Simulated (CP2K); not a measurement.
# SiN2H6 (Si(NH2)2H2) at MNDOD

Aim: the energy difference between two shapes of SiN2H6 (Si(NH2)2H2) at MNDOD, from 2 runs. 

The calculation is run with CP2K 2026.2.

2 further runs of the same task are left out: 1 that didn't finish, 1 set aside as unsound or not needed.

## (1) Starting point

SiN2H6 has 9 atoms, charge 0, and is taken as a singlet. SMILES: `[H][Si]([H])(N)N`. The shape is that of a GFN2-xTB optimisation. This is one conformer, not always the lowest.

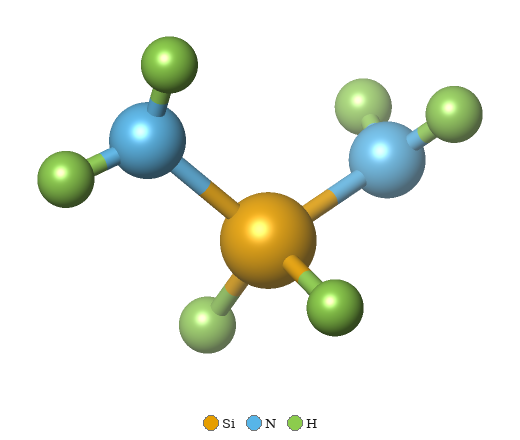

The structure, seen from a chosen angle (silicon amber, nitrogen blue, hydrogen green).

## (2) The energy at MNDOD

The input, molecule.pdb:

```
HETATM    1 Si   MOL A   1      -0.497   0.074  -0.354  1.00  0.00          SI
HETATM    2 N    MOL A   1      -0.386   0.140   1.373  1.00  0.00           N
HETATM    3 H    MOL A   1       0.118  -0.586   1.859  1.00  0.00           H
HETATM    4 H    MOL A   1      -1.208   0.384   1.900  1.00  0.00           H
HETATM    5 N    MOL A   1       1.049  -0.033  -1.105  1.00  0.00           N
HETATM    6 H    MOL A   1       1.729   0.679  -0.895  1.00  0.00           H
HETATM    7 H    MOL A   1       1.506  -0.929  -1.163  1.00  0.00           H
HETATM    8 H    MOL A   1      -1.085   1.355  -0.730  1.00  0.00           H
HETATM    9 H    MOL A   1      -1.227  -1.085  -0.884  1.00  0.00           H
END
```

The input, run.inp:

```
&GLOBAL
   PROJECT run
   RUN_TYPE ENERGY
   PRINT_LEVEL MEDIUM
&END GLOBAL
&FORCE_EVAL
   METHOD Quickstep
   &DFT
      CHARGE 0
      MULTIPLICITY 1
      &QS
         METHOD MNDOD
         EPS_DEFAULT 1.0E-10
         &SE
            &COULOMB
               CUTOFF [angstrom] 50
               RC_RANGE [angstrom] 0
            &END COULOMB
            &EXCHANGE
               CUTOFF [angstrom] 50
               RC_RANGE [angstrom] 0
            &END EXCHANGE
         &END SE
      &END QS
      # no periodic images
      &POISSON
         PERIODIC NONE
         POISSON_SOLVER ANALYTIC
      &END POISSON
      &SCF
         SCF_GUESS ATOMIC
         EPS_SCF 1.0E-07
         MAX_SCF 100
         ADDED_MOS 4
         &DIAGONALIZATION
            ALGORITHM STANDARD
         &END DIAGONALIZATION
         &MIXING
            METHOD DIRECT_P_MIXING
            ALPHA 0.4
         &END MIXING
      &END SCF
      # extra output
      &PRINT
         &MOMENTS
            PERIODIC F
            REFERENCE COM
            MAX_MOMENT 1
         &END MOMENTS
         &MO ON
            ENERGIES T
            OCCUPATION_NUMBERS T
            NDIGITS 6
            &EACH
               QS_SCF 0
            &END EACH
            ADD_LAST NUMERIC
         &END MO
         &HIRSHFELD OFF
         &END HIRSHFELD
      &END PRINT
   &END DFT
   # atoms, cell and kinds
   &SUBSYS
      # vacuum box
      &CELL
         ABC [angstrom] 15 14.4 15.1
         PERIODIC NONE
      &END CELL
      &TOPOLOGY
         COORD_FILE_NAME molecule.pdb
         COORD_FILE_FORMAT PDB
         CONN_FILE_FORMAT OFF
         &CENTER_COORDINATES
         &END CENTER_COORDINATES
      &END TOPOLOGY
   &END SUBSYS
&END FORCE_EVAL
```

Run with:

```sh
OMP_NUM_THREADS=1 cp2k.psmp -i run.inp -o run.out
```

Output:

```text
CP2K| version string:                                       CP2K version 2026.2
[...]
 GLOBAL| Method name                                                        CP2K
[...]
 GLOBAL| Run type                                                         ENERGY
[...]
                             - Atoms:                                          9
[...]
                             - Spherical basis functions:                     23
[...]
 Number of electrons:                                                         20
[...]
     1 P_Mix/Diag. 0.40E+00    0.0     0.74690909       -15.7351452882 -1.57E+01
[...]
    17 DIIS/Diag.  0.43E-07    0.0     0.00000005       -21.5803134551 -1.46E-13
  *** SCF run converged in    17 steps ***
  Core-core repulsion energy [eV]:                           1039.00442271776478
  Core Hamiltonian energy [eV]:                              -943.21127908868073
  Two-electron integral energy [eV]:                        -1366.04667360253120
  Electronic energy [eV]:                                   -1626.23461588994633
  Total energy [eV]:                                         -587.23019317218154
  Atomic reference energy [eV]:                               586.43854614817235
  Heat of formation [kcal/mol]:                               -18.25581550954847
[...]
 SE_DIPOLE| Moment [Debye]         -1.02306896       1.15907100      -1.82221368
 SE_DIPOLE| Derivative [a.u.]       0.00000000       0.00000000       0.00000000
 ENERGY| Total FORCE_EVAL ( QS ) energy [hartree]            -21.580313455123843
[...]
```

Wall time 0.46 s (1 thread of Arm Neoverse N1, shared host); peak memory 0.14 GiB.

## (3) The distorted shape

The input, molecule.pdb:

```
HETATM    1 Si   MOL A   1      -0.496   0.053  -0.328  1.00  0.00          SI
HETATM    2 N    MOL A   1      -0.376   0.125   1.374  1.00  0.00           N
HETATM    3 H    MOL A   1       0.126  -0.583   1.847  1.00  0.00           H
HETATM    4 H    MOL A   1      -1.206   0.375   1.915  1.00  0.00           H
HETATM    5 N    MOL A   1       1.026  -0.038  -1.140  1.00  0.00           N
HETATM    6 H    MOL A   1       1.716   0.674  -0.931  1.00  0.00           H
HETATM    7 H    MOL A   1       1.485  -0.940  -1.150  1.00  0.00           H
HETATM    8 H    MOL A   1      -1.090   1.385  -0.739  1.00  0.00           H
HETATM    9 H    MOL A   1      -1.234  -1.081  -0.909  1.00  0.00           H
END
```

The input, calc.inp:

```
&GLOBAL
  PROJECT calc
  RUN_TYPE ENERGY
  PRINT_LEVEL MEDIUM
&END GLOBAL

&FORCE_EVAL
  METHOD QS
  &DFT
    &QS
      METHOD MNDOD
      EPS_DEFAULT 1.0E-10
      &SE
        &COULOMB
          CUTOFF [angstrom] 50
          RC_RANGE [angstrom] 0
        &END COULOMB
        &EXCHANGE
          CUTOFF [angstrom] 50
          RC_RANGE [angstrom] 0
        &END EXCHANGE
      &END SE
    &END QS
    &POISSON
      PERIODIC NONE
      POISSON_SOLVER ANALYTIC
    &END POISSON
    &SCF
      SCF_GUESS ATOMIC
      EPS_SCF 1.0E-07
      MAX_SCF 100
      ADDED_MOS 4
      &DIAGONALIZATION
        ALGORITHM STANDARD
      &END DIAGONALIZATION
      &MIXING
        METHOD DIRECT_P_MIXING
        ALPHA 0.4
      &END MIXING
    &END SCF
    &PRINT
      &MOMENTS
        PERIODIC F
        REFERENCE COM
        MAX_MOMENT 1
      &END MOMENTS
      &MO ON
        ENERGIES T
        OCCUPATION_NUMBERS T
        NDIGITS 6
        &EACH
          QS_SCF 0
        &END EACH
        ADD_LAST NUMERIC
      &END MO
      &HIRSHFELD OFF
      &END HIRSHFELD
    &END PRINT
  &END DFT
  &SUBSYS
    &CELL
      ABC 14.9 14.5 15.1
      PERIODIC NONE
    &END CELL
    &TOPOLOGY
      COORD_FILE_NAME molecule.pdb
      COORD_FILE_FORMAT PDB
      CONN_FILE_FORMAT OFF
      &CENTER_COORDINATES
      &END CENTER_COORDINATES
    &END TOPOLOGY
  &END SUBSYS
&END FORCE_EVAL
```

Run with:

```sh
OMP_NUM_THREADS=1 cp2k.psmp -i calc.inp > calc.out 2>&1
```

Output:

```text
CP2K| version string:                                       CP2K version 2026.2
[...]
 GLOBAL| Method name                                                        CP2K
[...]
 GLOBAL| Run type                                                         ENERGY
[...]
                             - Atoms:                                          9
[...]
                             - Spherical basis functions:                     23
[...]
 Number of electrons:                                                         20
[...]
     1 P_Mix/Diag. 0.40E+00    0.0     0.75090635       -15.7402040949 -1.57E+01
[...]
    18 DIIS/Diag.  0.22E-07    0.0     0.00000005       -21.5742569734 -3.45E-13
  *** SCF run converged in    18 steps ***
  Core-core repulsion energy [eV]:                           1038.36256208089844
  Core Hamiltonian energy [eV]:                              -942.42856910811736
  Two-electron integral energy [eV]:                        -1365.99876179142916
  Electronic energy [eV]:                                   -1625.42795000383194
  Total energy [eV]:                                         -587.06538792293350
  Atomic reference energy [eV]:                               586.43854614817235
  Heat of formation [kcal/mol]:                               -14.45531587520358
[...]
 SE_DIPOLE| Moment [Debye]         -1.06864568       1.30910812      -2.31984113
 SE_DIPOLE| Derivative [a.u.]       0.00000000       0.00000000       0.00000000
 ENERGY| Total FORCE_EVAL ( QS ) energy [hartree]            -21.574256973391169
[...]
```

It took 0.46 s on 1 thread of Arm Neoverse N1, shared host; peak memory 0.14 GiB.

## (4) What came out

At MNDOD:

| quantity | value |
| --- | --- |
| first shape: total energy | -21.58031 Eh |
| first shape: dipole moment | 2.39 D |
| first shape: HOMO energy | -11.16 eV |
| first shape: LUMO energy | 2.17 eV |
| first shape: HOMO–LUMO gap | 13.32 eV |
| first shape: heat of formation | -18.3 kcal/mol |
| distorted shape: total energy | -21.57426 Eh |
| distorted shape: dipole moment | 2.87 D |
| distorted shape: HOMO energy | -11.22 eV |
| distorted shape: LUMO energy | 2.07 eV |
| distorted shape: HOMO–LUMO gap | 13.29 eV |
| distorted shape: heat of formation | -14.5 kcal/mol |
| energy change with the atoms displaced | 0.165 eV |

**Reading.** With the atoms displaced the energy rises by 0.16 eV (15.9 kJ/mol). The first shape isn't relaxed at this level, so the change isn't measured from a minimum.
